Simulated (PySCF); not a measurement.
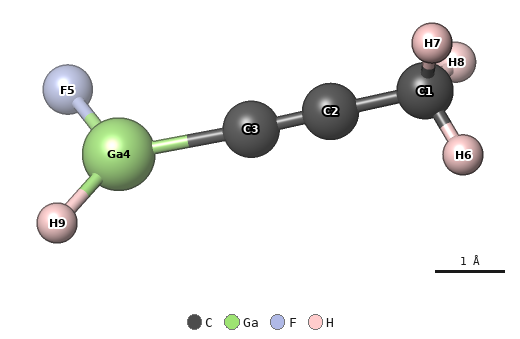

Fig. 1: The structure as given in the input (ball-and-stick view, seen at a tilt; atoms are numbered from 1 in the order of the input). Sticks mark near contacts. Bond lengths as drawn: C–C 1.20 to 1.42 Å, C–Ga 2.00 Å, C–H 1.06 to 1.12 Å, F–Ga 1.73 Å and Ga–H 1.52 Å.

**Geometry relaxation of C3H4FGa**

The run: geometry relaxation of C3H4FGa. Method and program: PBE0-D3(BJ)/def2-SVP geometry optimisation, gas phase (PySCF 2.14.0).

## Log
```
step   0  E = -2140.49940354  max force = 0.084742
step   1  E = -2140.50524450  max force = 0.015695
step   2  E = -2140.50625677  max force = 0.004611
step   3  E = -2140.50672537  max force = 0.001497
step   4  E = -2140.50681156  max force = 0.001618
step   5  E = -2140.50692645  max force = 0.001701
step   6  E = -2140.50698716  max force = 0.001425
step   7  E = -2140.50700407  max force = 0.000476
step   8  E = -2140.50700689  max force = 0.000142
optimisation converged
```

## Trajectory as extended XYZ (Å, eV, eV/Å), 9 frames, from step=0 to step=8
```
9
Properties=species:S:1:pos:R:3:forces:R:3 step=0 energy=-58245.95554
C    -2.0085   -0.2962   -0.2147   -0.7964   1.7466  -0.3953
C    -0.6143   -0.0493   -0.0800   -1.5019  -0.2969  -0.1595
C     0.5587    0.1598    0.0277    4.3576   0.5350   0.4616
Ga    2.5275    0.4128    0.2365   -2.2665   0.1278  -0.3167
F     3.4379   -0.9558    0.7605    0.3515  -0.6780   0.2293
H    -2.4165    0.3009   -1.0691    0.1063  -0.3839   0.3823
H    -2.5367    0.0453    0.6861   -0.1509  -0.1257   0.0841
H    -2.2039   -1.3251   -0.3880   -0.3955  -1.3935  -0.1834
H     3.3136    1.6904    0.0074    0.2959   0.4685  -0.1024
9
Properties=species:S:1:pos:R:3:forces:R:3 step=1 energy=-58246.11449
C    -1.9710   -0.3712   -0.2732   -0.0287  -0.1998  -0.1151
C    -0.5462   -0.1348   -0.1547    0.1717   0.0000  -0.0130
C     0.6569    0.0650   -0.0546   -0.2397   0.2597   0.1266
Ga    2.4311    0.5928    0.3349    0.3745  -0.8071  -0.0831
F     3.3761   -0.8110    0.9014   -0.2076   0.6728  -0.1310
H    -2.3945    0.1989   -1.1137   -0.0170   0.0220  -0.0174
H    -2.4889   -0.0529    0.6435   -0.0380  -0.0246   0.0382
H    -2.1919   -1.4418   -0.4450    0.0467   0.1691   0.0711
H     3.1852    1.9372    0.1286   -0.0620  -0.0922   0.1237
9
Properties=species:S:1:pos:R:3:forces:R:3 step=2 energy=-58246.14203
C    -1.9902   -0.3601   -0.2786   -0.0220   0.0084   0.0027
C    -0.5647   -0.1318   -0.1409    0.0555  -0.0494  -0.0857
C     0.6403    0.0476   -0.0399    0.0160  -0.0423   0.1380
Ga    2.4449    0.5075    0.2988    0.1329  -0.0396   0.0699
F     3.5483   -0.7173    0.9248   -0.2371   0.0264  -0.1035
H    -2.4053    0.2178   -1.1194    0.0134  -0.0031   0.0074
H    -2.5196   -0.0499    0.6358   -0.0115  -0.0054   0.0025
H    -2.2098   -1.4255   -0.4526    0.0212   0.0194   0.0092
H     3.1129    1.8939    0.1392    0.0315   0.0856  -0.0404
9
Properties=species:S:1:pos:R:3:forces:R:3 step=3 energy=-58246.15478
C    -1.9820   -0.3650   -0.2742   -0.0113   0.0164   0.0187
C    -0.5594   -0.1199   -0.1359    0.0140  -0.0426  -0.0770
C     0.6431    0.0721   -0.0338   -0.0493   0.0673   0.0713
Ga    2.4466    0.5356    0.2882    0.0300  -0.0073   0.0528
F     3.4585   -0.7580    0.9108    0.0019  -0.0088  -0.0322
H    -2.4029    0.2063   -1.1163    0.0080  -0.0050   0.0036
H    -2.5180   -0.0621    0.6391    0.0004  -0.0033  -0.0023
H    -2.1851   -1.4329   -0.4463    0.0011  -0.0119  -0.0026
H     3.1560    1.9062    0.1356    0.0050  -0.0048  -0.0324
9
Properties=species:S:1:pos:R:3:forces:R:3 step=4 energy=-58246.15713
C    -1.9827   -0.3666   -0.2725   -0.0021   0.0042   0.0069
C    -0.5622   -0.1116   -0.1306    0.0118  -0.0418  -0.0517
C     0.6384    0.0873   -0.0213   -0.0218   0.0832   0.0825
Ga    2.4469    0.5420    0.2962   -0.0045  -0.0169  -0.0223
F     3.4501   -0.7688    0.8938    0.0220  -0.0133  -0.0062
H    -2.4036    0.1995   -1.1177   -0.0022  -0.0024  -0.0021
H    -2.5247   -0.0657    0.6378    0.0035  -0.0006   0.0009
H    -2.1769   -1.4367   -0.4430   -0.0018  -0.0049  -0.0021
H     3.1715    1.9027    0.1246   -0.0048  -0.0075  -0.0060
9
Properties=species:S:1:pos:R:3:forces:R:3 step=5 energy=-58246.16025
C    -1.9838   -0.3704   -0.2666    0.0096  -0.0008  -0.0024
C    -0.5689   -0.0916   -0.1118    0.0047  -0.0428  -0.0261
C     0.6271    0.1242    0.0134   -0.0094   0.0706   0.0731
Ga    2.4485    0.5496    0.2990   -0.0339   0.0018  -0.0875
F     3.4394   -0.7877    0.8528    0.0455  -0.0277   0.0249
H    -2.4045    0.1840   -1.1196   -0.0083  -0.0015  -0.0041
H    -2.5406   -0.0745    0.6361    0.0022   0.0026   0.0046
H    -2.1573   -1.4447   -0.4339   -0.0036   0.0021  -0.0023
H     3.1970    1.8932    0.0980   -0.0069  -0.0043   0.0197
9
Properties=species:S:1:pos:R:3:forces:R:3 step=6 energy=-58246.16191
C    -1.9845   -0.3753   -0.2603    0.0099   0.0016   0.0002
C    -0.5752   -0.0766   -0.0914   -0.0005  -0.0351  -0.0138
C     0.6159    0.1568    0.0481    0.0146   0.0358   0.0440
Ga    2.4501    0.5544    0.2918   -0.0428   0.0137  -0.0733
F     3.4380   -0.7973    0.8164    0.0324  -0.0206   0.0239
H    -2.4038    0.1696   -1.1200   -0.0075  -0.0003  -0.0034
H    -2.5551   -0.0841    0.6353    0.0007   0.0022   0.0035
H    -2.1407   -1.4527   -0.4256   -0.0036   0.0039  -0.0011
H     3.2123    1.8873    0.0732   -0.0033  -0.0013   0.0199
9
Properties=species:S:1:pos:R:3:forces:R:3 step=7 energy=-58246.16237
C    -1.9843   -0.3794   -0.2571    0.0041   0.0032   0.0031
C    -0.5767   -0.0757   -0.0830    0.0008  -0.0194  -0.0106
C     0.6120    0.1665    0.0621    0.0025   0.0048   0.0167
Ga    2.4496    0.5572    0.2832   -0.0127   0.0118  -0.0245
F     3.4436   -0.7931    0.8040    0.0076  -0.0037   0.0061
H    -2.4028    0.1635   -1.1187   -0.0021   0.0000   0.0002
H    -2.5590   -0.0893    0.6363    0.0010   0.0008   0.0016
H    -2.1369   -1.4572   -0.4225   -0.0018   0.0012   0.0005
H     3.2114    1.8897    0.0632    0.0005   0.0012   0.0070
9
Properties=species:S:1:pos:R:3:forces:R:3 step=8 energy=-58246.16244
C    -1.9840   -0.3829   -0.2552   -0.0007   0.0013   0.0032
C    -0.5762   -0.0806   -0.0816    0.0035  -0.0052  -0.0073
C     0.6116    0.1656    0.0644   -0.0016  -0.0055   0.0033
Ga    2.4489    0.5609    0.2777    0.0003   0.0036   0.0026
F     3.4488   -0.7850    0.8007   -0.0032   0.0050  -0.0043
H    -2.4025    0.1606   -1.1164    0.0005  -0.0003   0.0018
H    -2.5576   -0.0919    0.6388    0.0008  -0.0003   0.0006
H    -2.1387   -1.4604   -0.4205   -0.0003  -0.0007   0.0011
H     3.2065    1.8960    0.0596    0.0008   0.0021  -0.0010
```

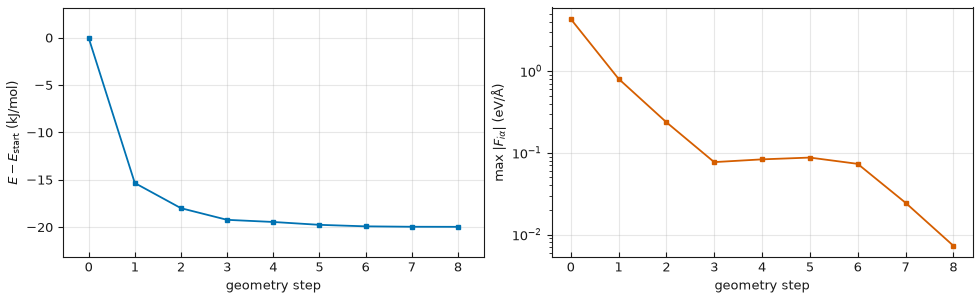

Fig. 2: Progress of the relaxation, step by step (steps are counted from 0).

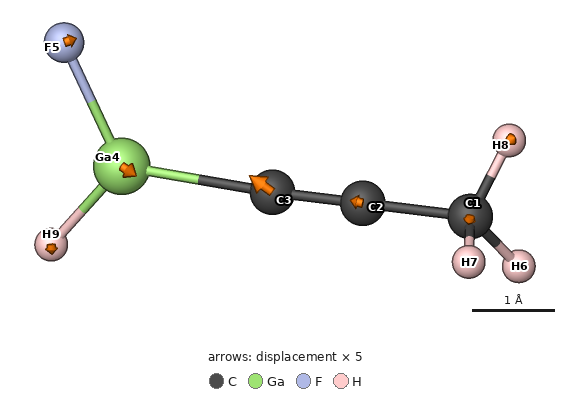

Fig. 3: The starting structure with the displacements as orange arrows, magnified 5 times (ball-and-stick view, seen at a tilt). The two geometries are laid on each other by the best rigid fit. After 8 geometry steps the energy has fallen by 20.0 kJ/mol. Largest force component: 4.4 eV/Å at the start, 0.0073 eV/Å at the end. The largest move after the best rigid fit is that of C3, 0.073 Å. By element the largest moves are C 0.073 Å, Ga 0.048 Å, F 0.034 Å, H 0.027 Å. Among the contacts that change: C3–Ga4 1.996 → 1.891 Å, C1–H8 1.062 → 1.101 Å, Ga4–H9 1.517 → 1.551 Å, Ga4–F5 1.725 → 1.756 Å. Among the angles that change: C3–Ga4–H9 127.0° → 129.7°, H7–C1–H8 110.3° → 107.9°, C2–C3–Ga4 177.1° → 179.4°. (Atoms are counted from 1 in the order of the input.)

This output came from the following input.

## The input
```
{"job": {"xc": "PBE0", "basis": "def2-SVP", "d3": "d3bj", "grid": 1, "shake": 0.01, "kind": "geom"}, "charge": 0, "multiplicity": 1}
C     -2.008460    -0.296170    -0.214690
C     -0.614330    -0.049340    -0.080030
C      0.558740     0.159840     0.027700
Ga     2.527470     0.412810     0.236460
F      3.437850    -0.955830     0.760500
H     -2.416500     0.300930    -1.069100
H     -2.536700     0.045340     0.686060
H     -2.203860    -1.325090    -0.388000
H      3.313600     1.690360     0.007390
```

The first line tells a small driver script what to run in PySCF; the rest is the geometry in Å.

Command:
```bash
OMP_NUM_THREADS=1 python <driver script> task.json out
```

## Results in brief

| quantity | value |
| --- | --- |
| outcome | converged |
| total energy | −2140.507007 hartree |
| dipole moment | 3.34 D |
| point group | C1 |
| hardware | 1 CPU thread, shared host |
| wall time | 37 s |
| peak memory | 0.43 GiB |

Hardware: one thread of Arm Neoverse V1. The machine was shared with other jobs.
